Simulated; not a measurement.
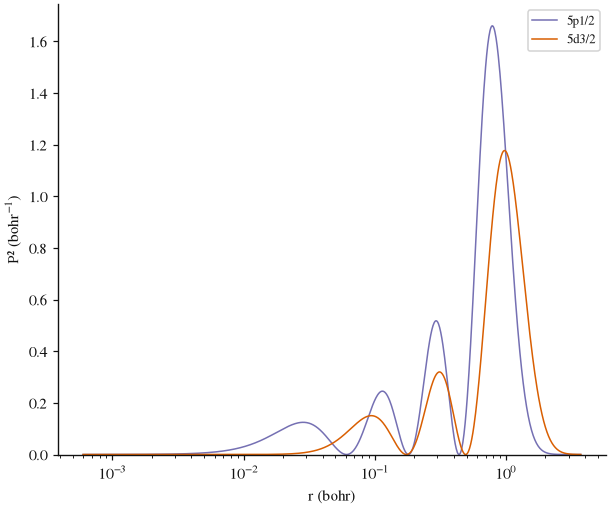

Po⁶⁺ (Z = 84, 78 electrons); electrons: [Xe] 4f14 5d10. The calculation used the in-house radial solver at this level: Dirac Kohn-Sham, PBE, spin-unpolarised, spherical densities, finite nucleus.

The plot shows the radial probability densities P² (large components) of 5d3/2 and 5p1/2.

Question: Describe it and give its main numbers.

Answer: 5p1/2: outer maximum at 0.786 bohr, ⟨r⟩ = 0.857 bohr, 3 nodes, eigenvalue −195.4 eV; 5d3/2: outer maximum at 0.975 bohr, ⟨r⟩ = 1.12 bohr, 2 nodes, eigenvalue −103.3 eV.

Timing: the run behind this needed 0.12 s on one thread (processor not recorded).
